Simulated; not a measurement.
**C2H8OSi2: nudged elastic band**

System: C2H8OSi2.
Method: RKS PBE-D4/def2-SVP.

One setting was made poor on purpose. It belongs to a series of runs on one base structure; here: band between the two ends.

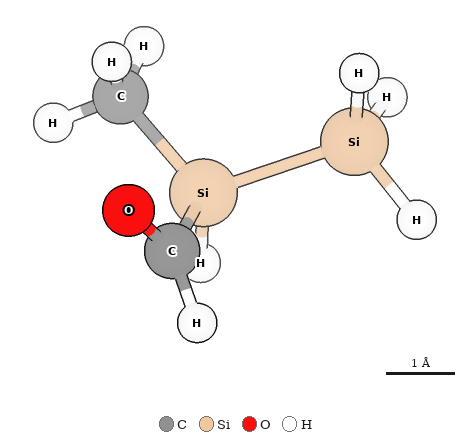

*The structure as given in the input (ball-and-stick view, seen at a tilt).*

Bond lengths as drawn: C–H 1.11 to 1.14 Å, C–O 1.22 Å, C–Si 1.89 to 1.95 Å, H–Si 1.51 Å and Si–Si 2.36 Å.

## Summary

```json
{"quantity": "outcome", "value": "converged"}
{"quantity": "highest image above the start", "value": "3.485 eV"}
{"quantity": "highest image above the end", "value": "1.041 eV"}
{"quantity": "hardware", "value": "2 threads of Intel Xeon @ 2.90GHz (Ice Lake), 64 GiB of memory available, shared host"}
{"quantity": "wall time", "value": "4.6 min (CPU time 8.8 min)"}
{"quantity": "peak memory", "value": "0.17 GiB"}
```

## Notes

A deliberately poor setting: straight start. Whether the highest image is a saddle point, and of what order, was not checked.

## Input file
```yaml
crystal:
  periodic: [false, false, false]
  atoms:
    - { symbol: C, position_ang: [-1.690388, 0.185584, 0.730913] }
    - { symbol: Si, position_ang: [0.173752, 0.375169, 0.498091] }
    - { symbol: Si, position_ang: [1.192636, -1.607925, -0.269098] }
    - { symbol: C, position_ang: [0.434239, 1.692251, -0.913709] }
    - { symbol: O, position_ang: [-0.454237, 1.93415, -1.713371] }
    - { symbol: H, position_ang: [-2.156775, 0.167442, -0.275158] }
    - { symbol: H, position_ang: [-1.961779, -0.740449, 1.273894] }
    - { symbol: H, position_ang: [-2.102428, 1.053949, 1.283131] }
    - { symbol: H, position_ang: [0.896857, 0.836231, 1.740527] }
    - { symbol: H, position_ang: [2.649122, -1.372275, -0.571897] }
    - { symbol: H, position_ang: [0.507572, -2.070225, -1.528106] }
    - { symbol: H, position_ang: [1.087547, -2.699579, 0.764316] }
    - { symbol: H, position_ang: [1.444181, 2.211179, -1.004633] }
basis:
  gaussian: { orbitals: def2-SVP }
hamiltonian:
  xc: pbe
  dispersion: d4
neb:
  order_check: false
  images: 7
  f_tol: 0.05
  max_iterations: 60
  initial_path: linear
  final_atoms:
    - { symbol: C, position_ang: [-1.73194996, 0.12960061, 0.89320566] }
    - { symbol: Si, position_ang: [0.1364933, 0.39045813, 0.6291471] }
    - { symbol: Si, position_ang: [1.19327167, -1.53104684, -0.27972759] }
    - { symbol: C, position_ang: [0.9425063, 1.52517797, -0.66565412] }
    - { symbol: O, position_ang: [0.12487346, 1.98053467, -1.59830525] }
    - { symbol: H, position_ang: [-2.23390785, -0.09362292, -0.06971481] }
    - { symbol: H, position_ang: [-1.92201314, -0.71342138, 1.58913555] }
    - { symbol: H, position_ang: [-2.19608266, 1.04172188, 1.32104041] }
    - { symbol: H, position_ang: [0.83442927, 0.69717399, 1.92871474] }
    - { symbol: H, position_ang: [2.66399298, -1.58717207, 0.02689253] }
    - { symbol: H, position_ang: [1.00510964, -1.56254007, -1.77540681] }
    - { symbol: H, position_ang: [0.53815368, -2.76825259, 0.28684043] }
    - { symbol: H, position_ang: [0.66542229, 2.45689063, -2.27126784] }
```

Run as:
```bash
dft run input.yaml --threads 2 --pin off --max-ram 3072MiB --backend cpu --events-out ev --progress --plain --runs-dir out
```

## What the program printed
```
Engine: dft, x86_64-unknown-linux-gnu
Functional definition: PBE
  parameter kappa = 0.804
  parameter beta = 0.06672455060314922
  exchange = pbe_x(kappa = kappa, mu = beta*pi^2/3)
  correlation = pbe_c(beta = beta)
1315 factors; their error is unknown
mean field evaluation 1: about -19975.2326 eV, gradient 6.3e1 eV
mean field evaluation 2: about -19944.8604 eV, gradient 1.3e2 eV
mean field evaluation 4: about -19984.3961 eV, gradient 1.0e1 eV
mean field evaluation 8: about -19984.6265 eV, gradient 3.3e-1 eV
mean field evaluation 16: about -19984.5368 eV, gradient 1.4e-3 eV
mean field -19984.53676863 eV, -734.4181802414 hartree, gradient 1.3e-5 eV, S^2 0.000000; 0 other end points of the search recorded, 0 dependent functions left out
the calculation of the forces begins
reference -19984.53680732 eV, -734.4181816636 hartree; 28, 28 occupied and 90, 90 virtual orbitals, 1315 factors
1315 factors; their error is unknown
mean field evaluation 32: about -19982.0952 eV, gradient 3.7e-2 eV
mean field -19982.09520320 eV, -734.3284543671 hartree, gradient 2.1e-5 eV, S^2 0.000000; 0 other end points of the search recorded, 0 dependent functions left out
[... from here on the field's lines of each further geometry are left out, up to the last ...]
NEB iter   1: max|band force component| = 3.722e0 eV/Å  barrier→ = 3.6539 eV  barrier← = 1.2100 eV  Δτ_max = 0.1579 Å  (272 SCF iters)
NEB iter   2: max|band force component| = 2.460e0 eV/Å  barrier→ = 3.5094 eV  barrier← = 1.0655 eV  Δτ_max = 0.2000 Å  (216 SCF iters)
NEB iter   3: max|band force component| = 2.005e0 eV/Å  barrier→ = 3.4834 eV  barrier← = 1.0396 eV  Δτ_max = 0.1987 Å  (239 SCF iters)
NEB iter   4: max|band force component| = 1.461e0 eV/Å  barrier→ = 3.5049 eV  barrier← = 1.0610 eV  Δτ_max = 0.0810 Å  (223 SCF iters)
NEB iter   5: max|band force component| = 5.071e-1 eV/Å  barrier→ = 3.4910 eV  barrier← = 1.0472 eV  Δτ_max = 0.0151 Å  (215 SCF iters)
NEB iter   6: max|band force component| = 3.683e-1 eV/Å  barrier→ = 3.4891 eV  barrier← = 1.0453 eV  CI = image 5  Δτ_max = 0.0368 Å  (221 SCF iters)
NEB iter   7: max|band force component| = 2.163e-1 eV/Å  barrier→ = 3.4972 eV  barrier← = 1.0533 eV  CI = image 5  Δτ_max = 0.0156 Å  (215 SCF iters)
NEB iter   8: max|band force component| = 7.959e-2 eV/Å  barrier→ = 3.4961 eV  barrier← = 1.0522 eV  CI = image 5  Δτ_max = 0.0335 Å  (221 SCF iters)
NEB iter   9: max|band force component| = 8.811e-2 eV/Å  barrier→ = 3.4943 eV  barrier← = 1.0504 eV  CI = image 5  Δτ_max = 0.0167 Å  (216 SCF iters)
NEB iter  10: max|band force component| = 5.475e-2 eV/Å  barrier→ = 3.4935 eV  barrier← = 1.0496 eV  CI = image 5  Δτ_max = 0.0167 Å  (219 SCF iters)
NEB iter  11: max|band force component| = 1.772e-1 eV/Å  barrier→ = 3.4927 eV  barrier← = 1.0488 eV  CI = image 5  Δτ_max = 0.0084 Å  (216 SCF iters)
NEB iter  12: max|band force component| = 6.183e-2 eV/Å  barrier→ = 3.4923 eV  barrier← = 1.0484 eV  CI = image 5  Δτ_max = 0.0167 Å  (206 SCF iters)
NEB iter  13: max|band force component| = 3.571e-2 eV/Å  barrier→ = 3.4915 eV  barrier← = 1.0477 eV  CI = image 5  Δτ_max = 0.0167 Å  (218 SCF iters)
NEB iter  14: max|band force component| = 2.540e-1 eV/Å  barrier→ = 3.4909 eV  barrier← = 1.0470 eV  CI = image 5  Δτ_max = 0.0335 Å  (32 SCF iters)
NEB iter  15: max|band force component| = 2.890e-1 eV/Å  barrier→ = 3.4897 eV  barrier← = 1.0458 eV  CI = image 5  Δτ_max = 0.0656 Å  (215 SCF iters)
NEB iter  16: max|band force component| = 5.380e-2 eV/Å  barrier→ = 3.4882 eV  barrier← = 1.0444 eV  CI = image 5  Δτ_max = 0.0489 Å  (209 SCF iters)
NEB iter  17: max|band force component| = 5.455e-2 eV/Å  barrier→ = 3.4871 eV  barrier← = 1.0433 eV  CI = image 5  Δτ_max = 0.0245 Å  (214 SCF iters)
NEB iter  18: max|band force component| = 4.813e-2 eV/Å  barrier→ = 3.4867 eV  barrier← = 1.0428 eV  CI = image 5  Δτ_max = 0.0245 Å  (214 SCF iters)
NEB iter  19: max|band force component| = 3.980e-1 eV/Å  barrier→ = 3.4863 eV  barrier← = 1.0425 eV  CI = image 5  Δτ_max = 0.0492 Å  (31 SCF iters)
NEB iter  20: max|band force component| = 4.150e-1 eV/Å  barrier→ = 3.4858 eV  barrier← = 1.0419 eV  CI = image 5  Δτ_max = 0.0874 Å  (210 SCF iters)
NEB iter  21: max|band force component| = 3.557e-1 eV/Å  barrier→ = 3.4854 eV  barrier← = 1.0416 eV  CI = image 5  Δτ_max = 0.0978 Å  (207 SCF iters)
NEB iter  22: max|band force component| = 5.077e-1 eV/Å  barrier→ = 3.4853 eV  barrier← = 1.0414 eV  CI = image 5  Δτ_max = 0.0493 Å  (201 SCF iters)
NEB iter  23: max|band force component| = 6.887e-2 eV/Å  barrier→ = 3.4852 eV  barrier← = 1.0414 eV  CI = image 5  Δτ_max = 0.0832 Å  (206 SCF iters)
NEB iter  24: max|band force component| = 6.335e-2 eV/Å  barrier→ = 3.4852 eV  barrier← = 1.0413 eV  CI = image 5  Δτ_max = 0.0158 Å  (205 SCF iters)
the calculation of the forces begins
reference -19982.09221210 eV, -734.3283444462 hartree; 28, 28 occupied and 90, 90 virtual orbitals, 1315 factors
1315 factors; their error is unknown
mean field evaluation 1408: about -19972.4539 eV, gradient 6.0e1 eV
mean field -19981.05399181 eV, -734.2901905542 hartree, gradient 1.8e-5 eV, S^2 0.000000; 1 other end points of the search recorded, 0 dependent functions left out
the calculation of the forces begins
reference -19981.05403179 eV, -734.2901920233 hartree; 28, 28 occupied and 90, 90 virtual orbitals, 1315 factors
NEB iter  25: max|band force component| = 2.651e-2 eV/Å  barrier→ = 3.4851 eV  barrier← = 1.0413 eV  CI = image 5  Δτ_max = 0.0000 Å  (422 SCF iters)
```

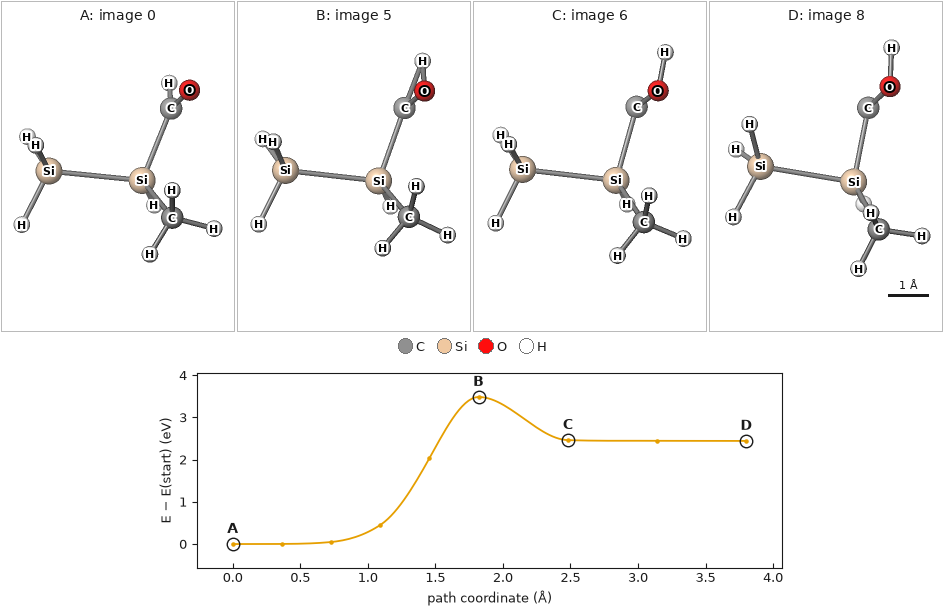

*Images of the last band (counted from 0; ball-and-stick, seen at a tilt) above the energy along the path; the line is a cubic interpolation that uses the forces.*

The highest image is number 5, 3.485 eV above the start and 1.041 eV above the end (the climbing image); the end lies 2.444 eV above the start. The path is 3.80 Å long. The band converged in 25 iterations.

```
Total energy: -19981.34251815 eV, -734.3007937016 hartree
Atom 0 at    -1.624085     0.215910     0.781809 Å, force     0.000750     0.000783     0.001685 eV/Å
Atom 1 at     0.258638     0.349336     0.607019 Å, force    -0.001705     0.002082    -0.003032 eV/Å
Atom 2 at     1.223218    -1.645436    -0.207411 Å, force     0.000603     0.001208     0.001848 eV/Å
Atom 3 at     0.661370     1.636464    -0.790728 Å, force    -0.004006    -0.004588     0.000469 eV/Å
Atom 4 at    -0.352797     1.896236    -1.625340 Å, force     0.001991     0.001195     0.000622 eV/Å
Atom 5 at    -2.062942     0.444577    -0.213175 Å, force    -0.000555     0.000257     0.000101 eV/Å
Atom 6 at    -1.965431    -0.788979     1.097923 Å, force    -0.000191    -0.000673    -0.000617 eV/Å
Atom 7 at    -2.006690     0.963058     1.505369 Å, force    -0.000159    -0.000841     0.000538 eV/Å
Atom 8 at     0.969246     0.760282     1.869482 Å, force     0.000538     0.000411     0.000038 eV/Å
Atom 9 at     2.704490    -1.487611    -0.417957 Å, force    -0.000104    -0.000851    -0.000442 eV/Å
Atom 10 at     0.579033    -2.010590    -1.519280 Å, force     0.000235    -0.000357    -0.000047 eV/Å
Atom 11 at     0.986474    -2.770544     0.767325 Å, force     0.000655    -0.000163    -0.000525 eV/Å
Atom 12 at     0.649775     2.402800    -1.840134 Å, force     0.001947     0.001539    -0.000638 eV/Å
Dipole moment:    -0.140151    -0.031786     0.083678 e Å
this run last wrote the band of iteration 25 to [file]; this run last wrote the band within `neb.f_tol` of iteration 18 to [file]
```

## The last band as extended XYZ (Å, eV, eV/Å)
```
13
Properties=species:S:1:pos:R:3:forces:R:3 image=0 energy=-19984.82760
C    -1.6904    0.1856    0.7309    0.0030   0.0014  -0.0039
Si    0.1738    0.3752    0.4981   -0.0045   0.0035  -0.0031
Si    1.1926   -1.6079   -0.2691    0.0003  -0.0033  -0.0027
C     0.4342    1.6923   -0.9137   -0.0025  -0.0016   0.0012
O    -0.4542    1.9342   -1.7134    0.0045  -0.0010   0.0048
H    -2.1568    0.1674   -0.2752    0.0014   0.0028   0.0016
H    -1.9618   -0.7404    1.2739    0.0003  -0.0009   0.0008
H    -2.1024    1.0539    1.2831   -0.0007  -0.0010   0.0006
H     0.8969    0.8362    1.7405   -0.0002   0.0005   0.0006
H     2.6491   -1.3723   -0.5719    0.0010   0.0002   0.0004
H     0.5076   -2.0702   -1.5281    0.0006  -0.0004   0.0010
H     1.0875   -2.6996    0.7643    0.0000   0.0000   0.0008
H     1.4442    2.2112   -1.0046   -0.0032  -0.0001  -0.0022
13
Properties=species:S:1:pos:R:3:forces:R:3 image=1 energy=-19984.82516
C    -1.6644    0.1920    0.7572   -0.0169  -0.0015   0.0141
Si    0.1942    0.3869    0.4898   -0.0087   0.0017  -0.0066
Si    1.2044   -1.6094   -0.2549    0.0093  -0.0108   0.0045
C     0.3837    1.6790   -0.9586    0.0089  -0.0077   0.0095
O    -0.5445    1.8838   -1.7227    0.0060   0.0129  -0.0133
H    -2.1466    0.3212   -0.2336   -0.0012  -0.0068  -0.0069
H    -1.9441   -0.7949    1.1733    0.0002   0.0001   0.0078
H    -2.0491    0.9832    1.4313   -0.0006  -0.0008   0.0007
H     0.9418    0.8775    1.7063    0.0028   0.0022  -0.0083
H     2.6838   -1.4212   -0.4628    0.0048   0.0082  -0.0058
H     0.5854   -2.0403   -1.5579   -0.0087   0.0027  -0.0055
H     0.9999   -2.7081    0.7563    0.0012   0.0023   0.0044
H     1.3759    2.2159   -1.1088    0.0031  -0.0024   0.0054
13
Properties=species:S:1:pos:R:3:forces:R:3 image=2 energy=-19984.77940
C    -1.6198    0.2139    0.7553   -0.0089  -0.0021   0.0130
Si    0.2467    0.4008    0.5155   -0.0317  -0.0015  -0.0486
Si    1.2196   -1.6192   -0.2276   -0.0007   0.0191  -0.0173
C     0.3414    1.6832   -0.9828   -0.0888  -0.0240  -0.0043
O    -0.6643    1.7962   -1.6634   -0.0443   0.0387  -0.0942
H    -2.0697    0.4360   -0.2346   -0.0205  -0.0235   0.0098
H    -1.9301   -0.7976    1.0791    0.0247  -0.0100   0.0288
H    -2.0070    0.9554    1.4825    0.0140  -0.0055   0.0102
H     0.9693    0.8372    1.7700    0.0283   0.0947  -0.1110
H     2.7101   -1.4856   -0.3977    0.0004   0.0094  -0.0133
H     0.6117   -2.0008   -1.5511    0.0064  -0.0110  -0.0144
H     0.9533   -2.7345    0.7530   -0.0068   0.0415   0.0039
H     1.2593    2.2806   -1.2835    0.1280  -0.1257   0.2374
13
Properties=species:S:1:pos:R:3:forces:R:3 image=3 energy=-19984.37556
C    -1.6076    0.2252    0.7582    0.1106   0.0577  -0.0170
Si    0.2833    0.3913    0.5606    0.0726   0.2098  -0.2628
Si    1.2212   -1.6365   -0.2115   -0.0019   0.0609  -0.0163
C     0.4176    1.7116   -0.9781   -0.9669   0.0720  -0.5302
O    -0.6442    1.7631   -1.5786   -1.0228  -0.3594  -0.0721
H    -2.0490    0.4549   -0.2334    0.0384   0.0023   0.0076
H    -1.9421   -0.7861    1.0694    0.1668   0.0262   0.0117
H    -2.0079    0.9582    1.4884    0.0672   0.0111  -0.0081
H     0.9582    0.7605    1.8646    0.0455   0.1149  -0.1544
H     2.7080   -1.4927   -0.4028    0.0117  -0.0168  -0.0150
H     0.5938   -1.9983   -1.5320    0.0110  -0.0042  -0.0098
H     0.9706   -2.7696    0.7542   -0.0076   0.0644   0.0010
H     1.1183    2.3841   -1.5439    1.4754  -0.2388   1.0655
13
Properties=species:S:1:pos:R:3:forces:R:3 image=4 energy=-19982.79123
C    -1.6171    0.2212    0.7720    0.1699   0.1371  -0.0842
Si    0.2774    0.3612    0.5947    0.3379   0.2315  -0.2500
Si    1.2217   -1.6444   -0.2091   -0.0156   0.0207   0.0072
C     0.5532    1.6963   -0.9080   -1.8279   0.9349  -2.0482
O    -0.5092    1.8099   -1.5753   -2.7027  -1.5116   0.7080
H    -2.0574    0.4503   -0.2213    0.0706   0.0452  -0.0273
H    -1.9582   -0.7881    1.0860    0.1907   0.0482  -0.0186
H    -2.0083    0.9603    1.5004    0.0513   0.0135  -0.0132
H     0.9645    0.7546    1.8763    0.0284   0.0412   0.0017
H     2.7051   -1.4887   -0.4136    0.0042  -0.0068  -0.0028
H     0.5835   -2.0049   -1.5249    0.0056   0.0045   0.0002
H     0.9814   -2.7740    0.7603    0.0038   0.0082  -0.0018
H     0.8839    2.4118   -1.7225    3.6838   0.0334   1.7290
13
Properties=species:S:1:pos:R:3:forces:R:3 image=5 energy=-19981.34248
C    -1.6241    0.2159    0.7818    0.0008   0.0008   0.0017
Si    0.2586    0.3493    0.6070   -0.0017   0.0021  -0.0030
Si    1.2232   -1.6454   -0.2074    0.0006   0.0012   0.0018
C     0.6614    1.6365   -0.7907   -0.0040  -0.0046   0.0005
O    -0.3528    1.8962   -1.6253    0.0020   0.0012   0.0006
H    -2.0629    0.4446   -0.2132   -0.0006   0.0003   0.0001
H    -1.9654   -0.7890    1.0979   -0.0002  -0.0007  -0.0006
H    -2.0067    0.9631    1.5054   -0.0002  -0.0008   0.0005
H     0.9692    0.7603    1.8695    0.0005   0.0004   0.0000
H     2.7045   -1.4876   -0.4180   -0.0001  -0.0009  -0.0004
H     0.5790   -2.0106   -1.5193    0.0002  -0.0004   0.0000
H     0.9865   -2.7705    0.7673    0.0007  -0.0002  -0.0005
H     0.6498    2.4028   -1.8401    0.0019   0.0015  -0.0006
13
Properties=species:S:1:pos:R:3:forces:R:3 image=6 energy=-19982.36460
C    -1.6524    0.1895    0.8168   -0.0090  -0.0055   0.0069
Si    0.2313    0.3625    0.6117   -0.0107   0.0051  -0.0003
Si    1.2166   -1.6273   -0.2088   -0.0011   0.0018   0.0001
C     0.8931    1.5941   -0.7028    0.0557  -0.0140   0.0296
O    -0.0701    1.9483   -1.5403    0.0637  -0.0039   0.0511
H    -2.1243    0.3570   -0.1734   -0.0151  -0.0201   0.0056
H    -1.9644   -0.8062    1.1896   -0.0006  -0.0060   0.0200
H    -2.0387    0.9604    1.5139   -0.0091  -0.0025  -0.0001
H     0.9329    0.7054    1.9005   -0.0106  -0.0164   0.0103
H     2.6991   -1.4813   -0.4139   -0.0021   0.0000   0.0036
H     0.5811   -2.0079   -1.5220    0.0014   0.0033  -0.0040
H     0.9733   -2.7525    0.7660   -0.0072   0.0029  -0.0031
H     0.3428    2.5236   -2.2224   -0.0554   0.0552  -0.1198
13
Properties=species:S:1:pos:R:3:forces:R:3 image=7 energy=-19982.38026
C    -1.6577    0.1502    0.8986   -0.0002  -0.0008   0.0014
Si    0.2062    0.3925    0.5920   -0.0029   0.0003   0.0018
Si    1.2033   -1.5837   -0.2534    0.0004   0.0011  -0.0003
C     0.8924    1.5762   -0.7458   -0.0001  -0.0003  -0.0015
O    -0.0390    1.9794   -1.5941    0.0067   0.0041  -0.0061
H    -2.1857    0.0117   -0.0665   -0.0012  -0.0058   0.0012
H    -1.8571   -0.7358    1.5353    0.0018   0.0007   0.0057
H    -2.0882    1.0404    1.4009   -0.0009   0.0015  -0.0017
H     0.9380    0.7359    1.8642    0.0001  -0.0005  -0.0006
H     2.7041   -1.5028   -0.2867    0.0003  -0.0002   0.0020
H     0.7010   -1.8603   -1.6480    0.0016   0.0034  -0.0022
H     0.8034   -2.7490    0.6178   -0.0035  -0.0001  -0.0029
H     0.3996    2.5109   -2.2995   -0.0020  -0.0035   0.0033
13
Properties=species:S:1:pos:R:3:forces:R:3 image=8 energy=-19982.38377
C    -1.6650    0.1293    1.0129    0.0032   0.0008  -0.0012
Si    0.1719    0.4204    0.6004   -0.0006  -0.0026   0.0032
Si    1.2084   -1.5146   -0.3031    0.0018  -0.0041  -0.0023
C     0.8518    1.5155   -0.7968   -0.0041  -0.0014   0.0018
O    -0.0432    1.9112   -1.6845    0.0083   0.0053  -0.0043
H    -2.2300   -0.1469    0.1000   -0.0007  -0.0006   0.0013
H    -1.7820   -0.6867    1.7556    0.0004   0.0022  -0.0021
H    -2.1198    1.0485    1.4354   -0.0003  -0.0010  -0.0003
H     0.9548    0.7991    1.8308   -0.0004   0.0002   0.0002
H     2.6985   -1.5242   -0.1042   -0.0037   0.0007  -0.0007
H     0.9123   -1.6155   -1.7781    0.0007   0.0007   0.0028
H     0.6284   -2.7404    0.3616    0.0010   0.0039  -0.0009
H     0.4343    2.3699   -2.4150   -0.0056  -0.0041   0.0027
```
